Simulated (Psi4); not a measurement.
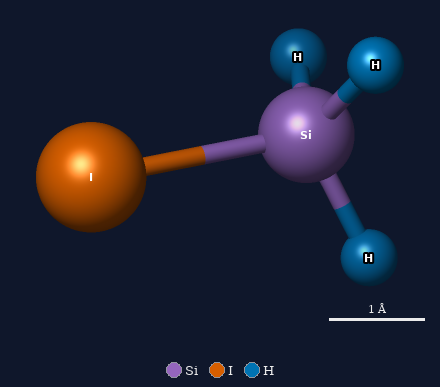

*The starting structure (ball-and-stick view, seen at a tilt).*

Bond lengths as drawn: H–Si 1.48 Å and I–Si 2.44 Å.

**Geometry relaxation of SiH₃I (part 1 of 4)**

SiH₃I, SMILES [SiH3]I, computed with HF/STO-6G, RHF (Psi4 1.11).

The geometry comes from this level: PBE0-D4/def2-TZVP.

Input file (input.in):
```
memory 1600 mb

molecule molecule1 {
  0 1
  Si    -0.165600     0.069300    -0.077300
  I      1.907700    -0.923300     0.737800
  H     -1.144400     0.089000     1.033900
  H     -0.671300    -0.755700    -1.198400
  H      0.123500     1.447000    -0.537300
  units angstrom
  symmetry c1
}

set {
  scf_type     pk
  geom_maxiter 50
}

E, wfn = opt('scf/STO-6G', return_wfn=True)
```

Launch command:
```bash
psi4 -i input.in -o input.out -n 1
```

The program's output:
```
Psi4 1.11 release

gradient() will perform analytic gradient computation.

   => Loading Basis Set <=

    Name: STO-6G
    Role: ORBITAL
    Keyword: BASIS

         ---------------------------------------------------------
                                   SCF
                              RHF Reference
                        1 Threads,   1525 MiB Core
         ---------------------------------------------------------

  ==> Geometry <==

    Molecular point group: c1
    Full point group: C1

    Geometry (in Angstrom), charge = 0, multiplicity = 1:

       Center              X                  Y                   Z               Mass
    ------------   -----------------  -----------------  -----------------  -----------------
         SI          -1.658633338475     0.794076186221    -0.652077771638    27.976926534650
         I            0.414666661525    -0.198523813779     0.163022228362   126.904471900000
         H           -2.637433338475     0.813776186221     0.459122228362     1.007825032230
         H           -2.164333338475    -0.030923813779    -1.773177771638     1.007825032230
         H           -1.369533338475     2.171776186221    -1.112077771638     1.007825032230

  Running in c1 symmetry.

  Rotational constants: A =      2.82522  B =      0.10711  C =      0.10711 [cm^-1]
  Rotational constants: A =  84697.83213  B =   3211.07390  C =   3211.07099 [MHz]
  Nuclear repulsion =  202.710316250503467

  Charge       = 0
  Multiplicity = 1
  Electrons    = 70
  Nalpha       = 35
  Nbeta        = 35

  ==> Algorithm <==

  SCF Algorithm Type is PK.
  DIIS enabled.
  MOM disabled.
  Fractional occupation disabled.
  Guess Type is SAD.
  Energy threshold   = 1.00e-08
  Density threshold  = 1.00e-08
  Integral threshold = 1.00e-12

  ==> Primary Basis <==

  Basis Set: STO-6G
    Blend: STO-6G
    Number of shells: 19
    Number of basis functions: 39
    Number of Cartesian functions: 41
    Spherical Harmonics?: true
    Max angular momentum: 2

  ==> Integral Setup <==

  Using in-core PK algorithm.
   Calculation information:
      Number of atoms:                   5
      Number of AO shells:              19
      Number of primitives:            114
      Number of atomic orbitals:        41
      Number of basis functions:        39

      Integral cutoff                 1.00e-12
      Number of threads:                 1

  Performing in-core PK
  Using 609180 doubles for integral storage.
  We computed 15625 shell quartets total.
  Whereas there are 18145 unique shell quartets.

  ==> DiskJK: Disk-Based J/K Matrices <==

    J tasked:                  Yes
    K tasked:                  Yes
    wK tasked:                  No
    Memory [MiB]:             1144
    Schwarz Cutoff:          1E-12

  Minimum eigenvalue in the overlap matrix is 3.0104304072E-01.
  Reciprocal condition number of the overlap matrix is 1.5705314778E-01.
    Using symmetric orthogonalization.

  ==> Pre-Iterations <==

  SCF Guess: Superposition of Atomic Densities via on-the-fly atomic UHF (no occupation information).

   -------------------------
    Irrep   Nso     Nmo
   -------------------------
     A         39      39
   -------------------------
    Total      39      39
   -------------------------

  ==> Iterations <==

                        Total Energy        Delta E     RMS |[F,P]|

   @RHF iter SAD: -7172.97556690457805   -7.17298e+03   0.00000e+00
   @RHF iter   1: -7175.25612885289866   -2.28056e+00   5.10485e-03 DIIS/ADIIS
   @RHF iter   2: -7175.30259404216213   -4.64652e-02   9.41405e-04 DIIS/ADIIS
   @RHF iter   3: -7175.30375211642149   -1.15807e-03   2.01536e-04 DIIS/ADIIS
   @RHF iter   4: -7175.30385764691346   -1.05530e-04   2.29859e-05 DIIS
   @RHF iter   5: -7175.30385901216960   -1.36526e-06   2.09151e-06 DIIS
   @RHF iter   6: -7175.30385902297439   -1.08048e-08   1.71194e-07 DIIS
   @RHF iter   7: -7175.30385902301259   -3.81988e-11   1.52879e-08 DIIS
   @RHF iter   8: -7175.30385902302169   -9.09495e-12   8.53590e-10 DIIS
  Energy and wave function converged.

  ==> Post-Iterations <==

    Orbital Energies [Eh]
    ---------------------

    Doubly Occupied:

       1A   -1176.639366     2A   -175.758501     3A   -168.926921
       4A   -168.926248     5A   -168.926248     6A    -68.868571
       7A    -33.961273     8A    -32.658928     9A    -32.655597
      10A    -32.655597    11A    -23.436415    12A    -23.435485
      13A    -23.435485    14A    -23.432530    15A    -23.432530
      16A     -6.180551    17A     -6.022814    18A     -5.160429
      19A     -5.146882    20A     -5.146882    21A     -4.077337
      22A     -4.075864    23A     -4.075864    24A     -1.949708
      25A     -1.945008    26A     -1.945008    27A     -1.933055
      28A     -1.933055    29A     -0.753816    30A     -0.607849
      31A     -0.469343    32A     -0.469337    33A     -0.350407
      34A     -0.279422    35A     -0.279422

    Virtual:

      36A      0.293235    37A      0.480580    38A      0.511980
      39A      0.511992

    Final Occupation by Irrep:
              A
    DOCC [    35 ]
    NA   [    35 ]
    NB   [    35 ]

  @RHF Final Energy: -7175.30385902302169

   => Energetics <=

    Nuclear Repulsion Energy =            202.7103162505034675
    One-Electron Energy =              -10296.1248516489722533
    Two-Electron Energy =                2918.1106763754473832
    Total Energy =                      -7175.3038590230225964

Computation Completed

Properties will be evaluated at   0.000000,   0.000000,   0.000000 [a0]

Properties computed using the SCF density matrix

 Multipole Moments:

 ------------------------------------------------------------------------------------
     Multipole            Electronic (a.u.)      Nuclear  (a.u.)        Total (a.u.)
 ------------------------------------------------------------------------------------

 L = 1.  Multiply by 2.5417464519 to convert [e a0] to [Debye]
 Dipole X            :         13.0675139          -14.0120049           -0.9444910
 Dipole Y            :         -6.2562710            6.7084012            0.4521302
 Dipole Z            :          5.1372819           -5.5086348           -0.3713529
 Magnitude           :                                                    1.1110301

 ------------------------------------------------------------------------------------

	total time  =          2 seconds =       0.03 minutes

         ------------------------------------------------------------
                                   SCF GRAD
         ------------------------------------------------------------

  ==> Geometry <==

    Molecular point group: c1
    Full point group: C1

    Geometry (in Angstrom), charge = 0, multiplicity = 1:

       Center              X                  Y                   Z               Mass
    ------------   -----------------  -----------------  -----------------  -----------------
         SI          -1.658633338475     0.794076186221    -0.652077771638    27.976926534650
         I            0.414666661525    -0.198523813779     0.163022228362   126.904471900000
         H           -2.637433338475     0.813776186221     0.459122228362     1.007825032230
         H           -2.164333338475    -0.030923813779    -1.773177771638     1.007825032230
         H           -1.369533338475     2.171776186221    -1.112077771638     1.007825032230

  Nuclear repulsion =  202.710316250503467

  ==> Basis Set <==

  Basis Set: STO-6G
    Blend: STO-6G
    Number of shells: 19
    Number of basis functions: 39
    Number of Cartesian functions: 41
    Spherical Harmonics?: true
    Max angular momentum: 2

  ==> DirectJKGrad: Integral-Direct SCF Gradients <==

    Gradient:                    1
    J tasked:                  Yes
    K tasked:                  Yes
    wK tasked:                  No
    Integrals threads:           1
    Schwarz Cutoff:          1E-12

  -Total Gradient:
     Atom            X                  Y                   Z
    ------   -----------------  -----------------  -----------------
       1        0.022617774388    -0.010839321262     0.008889349473
       2        0.001142714094    -0.000544103853     0.000450412269
       3       -0.020671595008     0.000034365211     0.024746334840
       4       -0.010279878739    -0.018529372952    -0.024308294334
       5        0.007190985052     0.029878432988    -0.009777802221

	total time  =          9 seconds =       0.15 minutes

    			-----------------------------------------

    			 OPTKING 3.0: for geometry optimizations

    			        with contributions from

    			-----------------------------------------

	                            ===> Fragment 1 <==

	 Z (Atomic Numbers)          Masses                          Geom
	      14.000000            27.976927         -3.13436275  1.50058651 -1.23224840
	      53.000000            126.904472         0.78360642 -0.37515564  0.30806736
	       1.000000             1.007825         -4.98402668  1.53781412  0.86761527
	       1.000000             1.007825         -4.08999725 -0.05843754 -3.35082036
	       1.000000             1.007825         -2.58804293  4.10406220 -2.10152242

	 - Coordinate -           - BOHR/RAD -       - ANG/DEG -
	 R(1,2)           =         4.608846           2.438896
	 R(1,3)           =         2.798584           1.480947
	 R(1,4)           =         2.798596           1.480953
	 R(1,5)           =         2.798605           1.480958
	 B(2,1,3)         =         1.892835         108.451434
	 B(2,1,4)         =         1.892897         108.455032
	 B(2,1,5)         =         1.892803         108.449598
	 B(3,1,4)         =         1.928083         110.471006
	 B(3,1,5)         =         1.928054         110.469344
	 B(4,1,5)         =         1.928107         110.472370
	 O(2,1,3,4)       =         0.982292          56.281201
	 O(2,1,3,5)       =        -0.982401         -56.287434
	 O(2,1,4,5)       =         0.982313          56.282382
	 O(3,1,2,4)       =        -0.964023         -55.234471
	 O(3,1,2,5)       =         0.964098          55.238746
	 O(3,1,4,5)       =        -0.910522         -52.169052
	 O(4,1,2,3)       =         0.963993          55.232742
	 O(4,1,2,5)       =        -0.963985         -55.232261
	 O(4,1,3,5)       =         0.910496          52.167598
	 O(5,1,2,3)       =        -0.964113         -55.239628
	 O(5,1,2,4)       =         0.964030          55.234872
	 O(5,1,3,4)       =        -0.910510         -52.168397

	        --- Internal Coordinate Step in ANG or DEG, aJ/ANG or AJ/DEG ---
	-------------------------------------------------------------------------------
	           Coordinate      Previous         Force          Change          New
	           ----------      --------        ------          ------        ------
	               R(1,2)       2.43890       -0.01107       -0.00583       2.43306
	               R(1,3)       1.48095       -0.26554       -0.08817       1.39277
	               R(1,4)       1.48095       -0.26557       -0.08818       1.39277
	               R(1,5)       1.48096       -0.26558       -0.08819       1.39277
	             B(2,1,3)     108.45143        0.00002        0.18606     108.63749
	             B(2,1,4)     108.45503        0.00002        0.18438     108.63941
	             B(2,1,5)     108.44960        0.00002        0.18730     108.63690
	             B(3,1,4)     110.47101       -0.00002       -0.17909     110.29192
	             B(3,1,5)     110.46934       -0.00002       -0.17904     110.29030
	             B(4,1,5)     110.47237       -0.00002       -0.18010     110.29227
	           O(2,1,3,4)      56.28120       -0.00003       -0.28403      55.99717
	           O(2,1,3,5)     -56.28743        0.00003        0.28696     -56.00047
	           O(2,1,4,5)      56.28238       -0.00003       -0.28479      55.99760
	           O(3,1,2,4)     -55.23447        0.00001        0.08943     -55.14504
	           O(3,1,2,5)      55.23875       -0.00001       -0.09087      55.14787
	           O(3,1,4,5)     -52.16905       -0.00004       -0.47084     -52.63990
	           O(4,1,2,3)      55.23274       -0.00001       -0.08863      55.14411
	           O(4,1,2,5)     -55.23226        0.00001        0.08822     -55.14404
	           O(4,1,3,5)      52.16760        0.00005        0.47135      52.63894
	           O(5,1,2,3)     -55.23963        0.00001        0.09147     -55.14816
	           O(5,1,2,4)      55.23487       -0.00001       -0.08961      55.14526
	           O(5,1,3,4)     -52.16840       -0.00005       -0.47133     -52.63972
	-------------------------------------------------------------------------------

	                                 ==> Convergence Check <==

	Measures of convergence in internal coordinates in au.

	Criteria marked as inactive (o), active & met (*), and active & unmet ( ).

	----------------------------------------------------------------------------------------------~
	   Step    Total Energy     Delta E     Max Force     RMS Force      Max Disp      RMS Disp   ~
	----------------------------------------------------------------------------------------------~
	  Convergence Criteria     1.00e-06 *    3.00e-04 *             o    1.20e-03 *             o~
	----------------------------------------------------------------------------------------------~
	     1   -7175.30385902   -7.18e+03      3.22e-02      1.19e-02 o    1.67e-01      6.17e-02 o  ~
	----------------------------------------------------------------------------------------------

Next Geometry in Ang
	Fragment 1 (Ang)

	   Si  -1.6696887942   0.7993817944  -0.6564196927
	    I   0.3986444559  -0.1908706003   0.1567179305
	    H  -2.5932650556   0.8198209541   0.3858906750
	    H  -2.1487905222   0.0262793843  -1.7112112523
	    H  -1.4021667763   2.0955693987  -1.0901665187

    Structure for next step:
    Molecular point group: c1
    Full point group: C1

    Geometry (in Angstrom), charge = 0, multiplicity = 1:

    SI          -1.655026183628     0.792373768803    -0.650651741030
    I            0.413307066497    -0.197878625934     0.162485882112
    H           -2.578602445048     0.812812928498     0.391658626648
    H           -2.134127911592     0.019271358666    -1.705443300651
    H           -1.387504165712     2.088561373060    -1.084398567067

gradient() will perform analytic gradient computation.

  ==> Geometry <==

    Molecular point group: c1
    Full point group: C1

    Geometry (in Angstrom), charge = 0, multiplicity = 1:

       Center              X                  Y                   Z               Mass
    ------------   -----------------  -----------------  -----------------  -----------------
         SI          -1.655026183628     0.792373768803    -0.650651741030    27.976926534650
         I            0.413307066497    -0.197878625934     0.162485882112   126.904471900000
         H           -2.578602445048     0.812812928498     0.391658626648     1.007825032230
         H           -2.134127911592     0.019271358666    -1.705443300651     1.007825032230
         H           -1.387504165712     2.088561373060    -1.084398567067     1.007825032230

  Running in c1 symmetry.

  Rotational constants: A =      3.20125  B =      0.10808  C =      0.10808 [cm^-1]
  Rotational constants: A =  95971.03786  B =   3240.20870  C =   3240.20717 [MHz]
  Nuclear repulsion =  204.606136979261436

  Charge       = 0
  Multiplicity = 1
  Electrons    = 70
  Nalpha       = 35
  Nbeta        = 35

  ==> Algorithm <==

  SCF Algorithm Type is PK.
  DIIS enabled.
  MOM disabled.
  Fractional occupation disabled.
  Guess Type is READ.
  Energy threshold   = 1.00e-08
  Density threshold  = 1.00e-08
  Integral threshold = 1.00e-12

   => Loading Basis Set <=

    Name: STO-6G
    Role: ORBITAL
    Keyword: BASIS

  Reading orbitals from file scr/input.molecule1.3638.180.npy, no projection.

  ==> Integral Setup <==

  Using in-core PK algorithm.
   Calculation information:
      Number of atoms:                   5
      Number of AO shells:              19
      Number of primitives:            114
      Number of atomic orbitals:        41
      Number of basis functions:        39

      Integral cutoff                 1.00e-12
      Number of threads:                 1

  Performing in-core PK
  Using 609180 doubles for integral storage.
  We computed 15655 shell quartets total.
  Whereas there are 18145 unique shell quartets.

  ==> DiskJK: Disk-Based J/K Matrices <==

    J tasked:                  Yes
    K tasked:                  Yes
    wK tasked:                  No
    Memory [MiB]:             1144
    Schwarz Cutoff:          1E-12

  Minimum eigenvalue in the overlap matrix is 2.6167034355E-01.
  Reciprocal condition number of the overlap matrix is 1.3102166236E-01.
    Using symmetric orthogonalization.

  ==> Pre-Iterations <==

  SCF Guess: Orbitals guess was supplied from a previous computation.
```

Run time: the Psi4 run behind this (5 atoms in its input) needed 48 s on one thread of AMD EPYC 9B14 (Zen 4). The host was shared with other jobs, which can slow a run.
